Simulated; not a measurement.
# Dielectric response of KF (001) films, part 6 of 6

How well do thin rocksalt KF (001) films screen a perpendicular field?

Plane-wave DFT, PBE, built-in PAW (the session's first sound run).

So far. Step 31 (The bulk with HSE06, k-mesh 6×6×6): The gap is 8.16 eV. Step 32 (Band edges against the vacuum, levels HSE06): The program warns that the averaged potential varies by 0.21 eV in the slab's middle, which these edges carry as an error.

## Step 33: A changed input

This step: plane-wave DFT, PBE, built-in PAW.

System of this step: KF (001), 3 units. The cell holds 6 atoms: 3 K and 3 F. Cell: a = 3.783 Å, b = 3.783 Å, c = 23.350 Å, α = 90.0°, β = 90.0°, γ = 90.0°. It derives from KF (rocksalt KF). Vacuum lies along c.

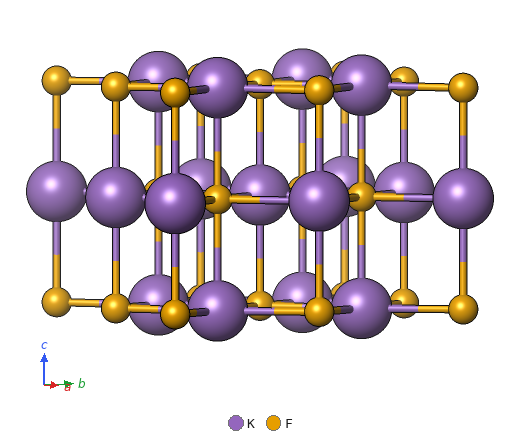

The cell of this step (potassium purple, fluorine orange). 2×2×1 cells are drawn. Some periodic images of atoms are drawn too.

An input spoilt on purpose, to show how the run answers: it repeats the earlier run at 0.05 V/Å, 3 units with efield.amplitude from 0.05 to 1.5, and scf.max_iter set to 100.

input.yaml reads:

```yaml
crystal:
  lattice:
    - [3.78302128, 0.0, 0.0]
    - [0.0, 3.78302128, 0.0]
    - [0.0, 0.0, 23.35]
  atoms:
    - { symbol: K, position: [0.5, 0.5, 0.3838057497] }
    - { symbol: F, position: [0.0, 0.0, 0.3846992751] }
    - { symbol: K, position: [0.0, 0.0, 0.4999999962] }
    - { symbol: F, position: [0.5, 0.5, 0.4999999972] }
    - { symbol: K, position: [0.5, 0.5, 0.6161942593] }
    - { symbol: F, position: [0.0, 0.0, 0.6153007224] }
kpoints:
  mp_grid: { grid: [8, 8, 1] }
hamiltonian:
  xc: pbe
scf:
  occupations: { method: fixed }
  convergence: { dr2_threshold: 1.0e-10 }
  max_iter: 100
efield:
  axis: 3
  dipole_correction: true
  ramp_position: 0.97
  ramp_width: 0.06
  amplitude: 1.5
output:
  write_potential: true
  write_density: true
  volumetric_format: npy
```

Started as:

```
$ dft run input.yaml --threads 4 --pin off --max-ram 8192MiB --backend cpu --events-out ev --progress --plain --runs-dir out
```

Numbers of over 12 decimals in the logs are rounded to 6 here.

The program printed:

```text
Engine: dft, aarch64-unknown-linux-gnu
Pseudopotentials: kind: paw
Pseudopotential: K, paw, valence charge 9, recommended cutoff 420 eV (normal), K.paw
Pseudopotential: F, paw, valence charge 7, recommended cutoff 420 eV (normal), F.paw
Functional definition: PBE
  parameter kappa = 0.804
  parameter beta = 0.066725
  exchange = pbe_x(kappa = kappa, mu = beta*pi^2/3)
  correlation = pbe_c(beta = beta)
Crystal: 6 atoms, lattice volume = 334.168 Å³
Basis set: ecut = 420 eV, 6495 PW (Γ)
Bands: 30, of which v1, the nominal top of the filled ones, is band 24 counted from 1 (23 counted from 0)
Symmetry: 8 space group operations
k-points: 15 of 64
Non-local potential: K, projectors of the file, l = 0: 3, l = 1: 2, l = 2: 2
Non-local potential: F, projectors of the file, l = 0: 2, l = 1: 2, l = 2: 1
PAW form: soft (Blöchl's): semilocal exchange-correlation on the pseudo side does not see the compensation charge
PAW one-centre angular grid: K, 110 points (default); XC on 64 Gauss nodes
PAW one-centre angular grid: F, 110 points (default); XC on 64 Gauss nodes
Initial density: superposition of atomic densities (neutral atoms: chi_scale 0, normalization atom, screened)
Initial wavefunctions: pseudopotential atomic-orbital guess
Functional: x = pbe(κ = 0.804, μ = 0.219515), c = pbe(β = 0.066725)
SCF iter   1: F=—  HF=-7052.288414 eV  |F-HF|=—  |Δ(HF+E_count)|=         —  Δρ=6.08e-2  dr2=1.52e1  ethr=3.10e-3  p=1.386 e·Å  D=7.51e-1 V/Å  ΔV_dip=-17.53 eV  dr2_dipole=5.35e-1  V_vac-E_F(+/−)=22.34/12.04 eV  ⟨swp⟩=6.9  Hψ=1967  notcnv=0  defer=55
efield: sawtooth ramp at fractional position 0.9700 (set: `efield.ramp_position`, or a place that a band, a saddle search or an elastic batch's reference lends), width 0.0600; the density the first Hamiltonian is built on has a dipole p = 1.386 e·Å; the dipole correction subtracts the counter field D = 7.51e-1 V/Å, which shifts the + side's vacuum level by -17.53 eV against the − side's; the planar-averaged density in the ramp window peaks in size at 6.7e-3 e/Å³
preconditioner: auto → Resta (q_TF=auto, 1.974 Å⁻¹)  ε∞=1.6  [insulator: Δε(μ)=8.524 eV  Ē_g=17.373 eV  n_scr=42 (ndim 8)  ℏωp=13.2 eV  f_vac=0.577  ε∞_Penn≈1.6  vacuum switching on, ρ_ref=2.2e-2 e/Å³]
SCF iter   2: F=—  HF=-7047.224871 eV  |F-HF|=—  |Δ(HF+E_count)|=    5.06e0  Δρ=4.01e-2  dr2=2.39e0  ethr=3.10e-3  p=0.810 e·Å  D=4.39e-1 V/Å  ΔV_dip=-10.25 eV  dr2_dipole=3.32e-2  V_vac-E_F(+/−)=17.36/0.04 eV  ⟨swp⟩=4.3  Hψ=1237  notcnv=0  defer=58  κ⁻¹=1.0e0(r=1)
SCF iter   3: F=—  HF=-7046.644891 eV  |F-HF|=—  |Δ(HF+E_count)|=   5.80e-1  Δρ=1.35e-2  dr2=2.12e0  ethr=3.10e-3  p=0.693 e·Å  D=3.75e-1 V/Å  ΔV_dip=-8.76 eV  dr2_dipole=1.45e0  V_vac-E_F(+/−)=17.79/-0.91 eV  ⟨swp⟩=2.6  Hψ=958  notcnv=0  defer=56  κ⁻¹=2.4e-1(r=2)
[...]
SCF iter   8: F=—  HF=-7046.576565 eV  |F-HF|=—  |Δ(HF+E_count)|=   1.12e-2  Δρ=2.63e-3  dr2=1.29e-1  ethr=2.92e-4  p=0.853 e·Å  D=4.62e-1 V/Å  ΔV_dip=-10.79 eV  dr2_dipole=8.26e-2  V_vac-E_F(+/−)=16.75/0.03 eV  ⟨swp⟩=2.0  Hψ=493  notcnv=0  defer=60  κ⁻¹=7.8e-6(r=7)
SCF iter   9: F=—  HF=-7046.568091 eV  |F-HF|=—  |Δ(HF+E_count)|=   8.47e-3  Δρ=2.49e-3  dr2=1.19e-1  ethr=2.69e-4  p=0.841 e·Å  D=4.55e-1 V/Å  ΔV_dip=-10.63 eV  dr2_dipole=7.68e-2  V_vac-E_F(+/−)=16.73/-0.15 eV  ⟨swp⟩=1.2  Hψ=563  notcnv=0  defer=56  κ⁻¹=1.3e-6(r=8)
[...]
SCF iter  94: F=—  HF=-7046.559203 eV  |F-HF|=—  |Δ(HF+E_count)|=   3.55e-6  Δρ=9.18e-4  dr2=1.64e-2  ethr=2.89e-5  p=0.817 e·Å  D=4.42e-1 V/Å  ΔV_dip=-10.33 eV  dr2_dipole=1.06e-2  V_vac-E_F(+/−)=16.71/-0.46 eV  ⟨swp⟩=1.2  Hψ=474  notcnv=0  defer=45  κ⁻¹=3.6e-11(r=8)
SCF iter  95: F=—  HF=-7046.559168 eV  |F-HF|=—  |Δ(HF+E_count)|=   3.46e-5  Δρ=9.16e-4  dr2=1.63e-2  ethr=2.89e-5  p=0.817 e·Å  D=4.42e-1 V/Å  ΔV_dip=-10.33 eV  dr2_dipole=1.06e-2  V_vac-E_F(+/−)=16.71/-0.46 eV  ⟨swp⟩=1.3  Hψ=455  notcnv=0  defer=43  κ⁻¹=8.9e-7(r=8)
SCF iter  96: F=—  HF=-7046.723294 eV  |F-HF|=—  |Δ(HF+E_count)|=   1.64e-1  Δρ=2.57e-2  dr2=1.31e1  ethr=2.89e-5  p=0.744 e·Å  D=4.03e-1 V/Å  ΔV_dip=-9.40 eV  dr2_dipole=8.55e0  V_vac-E_F(+/−)=16.64/-1.40 eV  ⟨swp⟩=3.5  Hψ=734  notcnv=0  defer=60  κ⁻¹=1.6e-12(r=8)
SCF iter  97: F=—  HF=-7046.564468 eV  |F-HF|=—  |Δ(HF+E_count)|=   1.59e-1  Δρ=4.47e-3  dr2=3.87e-1  ethr=2.89e-5  p=0.807 e·Å  D=4.37e-1 V/Å  ΔV_dip=-10.21 eV  dr2_dipole=2.51e-1  V_vac-E_F(+/−)=16.70/-0.58 eV  ⟨swp⟩=3.1  Hψ=740  notcnv=0  defer=60  κ⁻¹=9.5e-13(r=8)
SCF iter  98: F=—  HF=-7046.558048 eV  |F-HF|=—  |Δ(HF+E_count)|=   6.42e-3  Δρ=8.53e-4  dr2=1.40e-2  ethr=2.89e-5  p=0.813 e·Å  D=4.40e-1 V/Å  ΔV_dip=-10.28 eV  dr2_dipole=9.12e-3  V_vac-E_F(+/−)=16.70/-0.51 eV  ⟨swp⟩=18.8  Hψ=3699  notcnv=0  κ⁻¹=7.9e-13(r=8)
SCF iter  99: F=—  HF=-7046.558503 eV  |F-HF|=—  |Δ(HF+E_count)|=   4.55e-4  Δρ=8.80e-4  dr2=1.54e-2  ethr=2.89e-5  p=0.815 e·Å  D=4.41e-1 V/Å  ΔV_dip=-10.31 eV  dr2_dipole=1.00e-2  V_vac-E_F(+/−)=16.71/-0.48 eV  ⟨swp⟩=5.2  Hψ=1293  notcnv=0  κ⁻¹=1.5e-12(r=8)
SCF iter 100: F=—  HF=-7046.560231 eV  |F-HF|=—  |Δ(HF+E_count)|=   1.73e-3  Δρ=4.43e-3  dr2=3.81e-1  ethr=2.89e-5  p=0.811 e·Å  D=4.39e-1 V/Å  ΔV_dip=-10.25 eV  dr2_dipole=2.47e-1  V_vac-E_F(+/−)=16.70/-0.53 eV  ⟨swp⟩=6.6  Hψ=1637  notcnv=0  κ⁻¹=1.5e-12(r=8)
WARN: efield: at this solve's end the planar-averaged density reaches 1.27e-3 e/Å³ inside the ramp window [0.9272, 0.1642] (bound 1e-5 e/Å³); the window's nearer edge stands 5.13 Å from this solve's nearest atom along the axis. Its free energy, forces, stress, dipole, levels and responses can be off, and this figure does not tell by how much. The cell may have no vacuum along `efield.axis`. A short vacuum, a low `basis.ecutwfc` or `basis.ecutrho_ratio` and negative occupations (`scf.occupations.method`) can put density there. See the manual's quickstart, § The vacuum guard
Error: did not converge after 100 iterations: dr2 = 3.81e-1 (threshold 1.00e-10), under the density mixer `broyden`, which `scf.mixing.algorithm: auto` chose by the deck's other keys (type `scf.mixing.algorithm: broyden` to keep it); at k-index 0, counted from 0 in this SCF's own list of k-points, the highest band that the last eigensolve's fill by count filled, -3.084088 eV, and the lowest that it left empty, -3.084 [...]
```

The job ended after 20 s (4 threads of Arm Neoverse V1, shared host; peak memory 0.49 GiB).

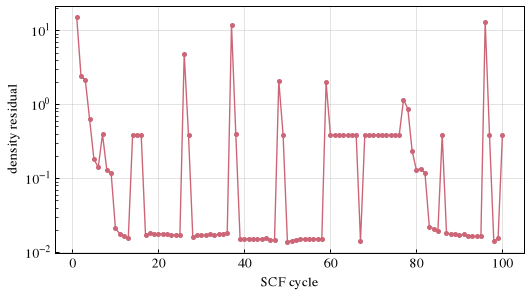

Residual by cycle in this run.

No converged result was reached; the numbers in the log don't describe the system.

After 100 cycles the residual stands at 0.38, against 0.014 at cycle 51 and a least value of 0.014. The cap of 100 cycles in the input ended the loop.

The program's message: “Error: did not converge after 100 iterations: dr2 = 3.81e-1 (threshold 1.00e-10), under the density mixer `broyden`, which `scf.mixing.algorithm: auto` chose by the deck's other keys (type `scf.mixing …”

The fault put into the input: a field far too strong.

## Step 34: Varying the input

This step: plane-wave DFT, PBE, built-in PAW, but for the change named below.

Another changed input: it repeats the earlier run at 0.05 V/Å, 3 units with basis.ecutwfc to 25.7 Ry, hamiltonian.xc from pbe to revpbe and magnetization to spin_polarized: true.

input.yaml, as its differences from that of step 33:

```diff
@@ -15,3 +15,3 @@
 hamiltonian:
-  xc: pbe
+  xc: revpbe
 scf:
@@ -19,3 +19,2 @@
   convergence: { dr2_threshold: 1.0e-10 }
-  max_iter: 100
 efield:
@@ -25,3 +24,3 @@
   ramp_width: 0.06
-  amplitude: 1.5
+  amplitude: 0.05
 output:
@@ -30 +29,5 @@
   volumetric_format: npy
+basis:
+  ecutwfc: "25.7 Ry"
+magnetization:
+  spin_polarized: true
```

The program printed:

```text
Warning: basis.ecutwfc = 349.666313 eV is below the records' recommended 420 eV, and the density's cutoff is lower with it unless basis.ecutrho_ratio is high enough to keep the records' density cutoff: compare with a run at a higher cutoff
[...]
Crystal: 6 atoms, lattice volume = 334.168 Å³
Basis set: ecut = 349.666313 eV, 4915 PW (Γ)
Bands: 30, of which v1, the nominal top of the filled ones, is band 24 counted from 1 (23 counted from 0)
Symmetry: 8 space group operations
k-points: 15 of 64
[...]
SCF iter   1: F=—  HF=-7064.233021 eV  |F-HF|=—  |Δ(HF+E_count)|=         —  Δρ=2.94e-2 (↑2.94e-2 ↓2.94e-2)  dr2=1.39e1  dr2_m=0.00e0  M=0.000 μB ∫|m|=0.000 μB  β_m=0.30  ethr=3.10e-3  p=0.035 e·Å  D=1.90e-2 V/Å  ΔV_dip=-0.44 eV  dr2_dipole=3.05e-4  V_vac-E_F(+/−)=13.80/13.18 eV  ⟨swp⟩=5.6  Hψ=1608  notcnv=0  defer=52
[...]
spin=Collinear: Resta preconditioning applied to the charge; magnetization (m = ρ↑ − ρ↓) channel mixes plain (no charge-response kernel on spin).
SCF iter   2: F=—  HF=-7060.124950 eV  |F-HF|=—  |Δ(HF+E_count)|=    4.11e0  Δρ=8.83e-3 (↑8.83e-3 ↓8.83e-3)  dr2=2.10e0  dr2_m=0.00e0  M=0.000 μB ∫|m|=0.000 μB  β_m=0.30  ethr=3.10e-3  p=0.028 e·Å  D=1.49e-2 V/Å  ΔV_dip=-0.35 eV  dr2_dipole=1.02e-4  V_vac-E_F(+/−)=10.03/9.32 eV  ⟨swp⟩=2.4  Hψ=967  notcnv=0  defer=47  κ⁻¹=1.0e0(r=1)
[...]
SCF iter  14: F=-7059.491772 eV  HF=-7059.491772 eV  |F-HF|=3.73e-11  |Δ(HF+E_count)|=  5.21e-10  Δρ=6.37e-8 (↑6.37e-8 ↓6.37e-8)  dr2=2.71e-11  dr2_m=0.00e0  M=0.000 μB ∫|m|=0.000 μB  ethr=1.00e-12  p=0.017 e·Å  D=8.94e-3 V/Å  ΔV_dip=-0.21 eV  dr2_dipole=8.41e-14  V_vac-E_F(+/−)=6.16/5.31 eV  ⟨swp⟩=10.4  Hψ=2189  notcnv=0
SCF 1 converged in 14 iterations: F = -7059.491772 eV  dr2 = 2.71e-11
[...]
this state was not tested for a lower state beside it, because the mixer in use, unlike msr1, does not test its closes by its own steps (another_mixer; see scf.mixing.algorithm and scf.lower_state_search)
SCF converged after 14 iterations
Magnetization: 0.0000 μB (24.0000 up, 24.0000 down)
Absolute magnetization: 0.0000 μB (∫|ρ↑−ρ↓|)
[...]
Per-site moments (μB) at R_I (Å): [(0.0, 1.103471), (0.0, 1.103471), (0.0, 1.103438), (0.0, 1.103438), (0.0, 1.103471), (0.0, 1.103471)]
Free energy (F): -7059.491772 eV
[...]
Internal energy: -7059.491772 eV  (E = F + TS)
E sigma→0 (E₀):  -7059.491772 eV
Fermi energy:    -3.153294 eV
Dipole field:    D = 0.008940 V/Å  (p = 0.016509 e·Å, saw-weighted, corrected)
Work function:   not extracted (applied field tilts the vacuum); planar V_es + V_field profile in the machine report
[...]
--- Band table (eV; the first three rows and the last of 30) ---
  k-point 0 ↑: bands = [... 20 lower, -3.2891, -3.2891, -3.1533, -3.1533, 1.7202, 2.0816, 2.6228, 3.5386, ... 2 higher]
  k-point 1 ↑: bands = [... 20 lower, -3.3336, -3.3100, -3.2416, -3.1976, 1.8922, 2.2542, 2.7962, 3.7108, ... 2 higher]
  k-point 2 ↑: bands = [... 20 lower, -3.4397, -3.4391, -3.3127, -3.3033, 2.3894, 2.7513, 3.3028, 4.2117, ... 2 higher]
  k-point 14 ↓: bands = [... 20 lower, -3.4003, -3.2683, -3.2683, -3.2407, 5.2554, 5.2554, 5.9147, 5.9147, ... 2 higher]
```

The job ended after 4.5 s (4 threads; peak memory 0.59 GiB).

| quantity | this run | earlier run | difference |
| --- | --- | --- | --- |
| dipole along the normal (e·Å) | 0.01651 | 0.01665 | -1.4e-4 |
| gap on the k-mesh (eV) | 4.873 | 5.022 | -0.15 |

What moves beyond 0.01 in its unit (for the dipole 0.5 % and 5e-5 e·Å): gap on the k-mesh (-0.149 eV) and dipole along the normal (-0.00014 e·Å).

The change shows in the results, which are not taken further.

## Step 35: What came out

```
electronic ε from the thickness series : 1.97
static ε from the thickness series     : 7.06
local electronic ε, middle of 8 units  : 1.97
ionisation energy, levels by PBE       : 6.05 eV
electron affinity, levels by PBE       : -0.109 eV
ionisation energy, levels by HSE06     : 7.64 eV
electron affinity, levels by HSE06     : -0.517 eV
```

In words: The films give an electronic ε of 1.97 and a static ε of 7.06. The slope of the series and the field inside the thickest film give 1.97 and 1.97, in agreement. Ions raise ε from 1.97 to 7.06. HSE06 levels deepen the valence edge by 1.59 eV on the same PBE surface dipole. The bulk conduction edge lies above the vacuum level: a negative electron affinity. The alignment warns that the averaged potential still varies by 0.21 eV in the slab's middle, which the band edges carry as an error. The in-plane lattice constants are held at typed bulk values. Semilocal functionals tend to overestimate the electronic ε a little.

[Logs are printed without paths, hosts, clocks, repeated set-up lines and the standing remarks that a program may print on its own settings, such as how far it seeks lower states.]

[Hosts, paths, dates, database ids (printed as entryN), source tags and the programs' standing remarks are cut or masked in the printed files.]

[Maps of the electrostatic potential energy from the program leave out the sawtooth potential of an applied field or a dipole correction, so their vacuum need not be flat; planar profiles and work functions include it.]
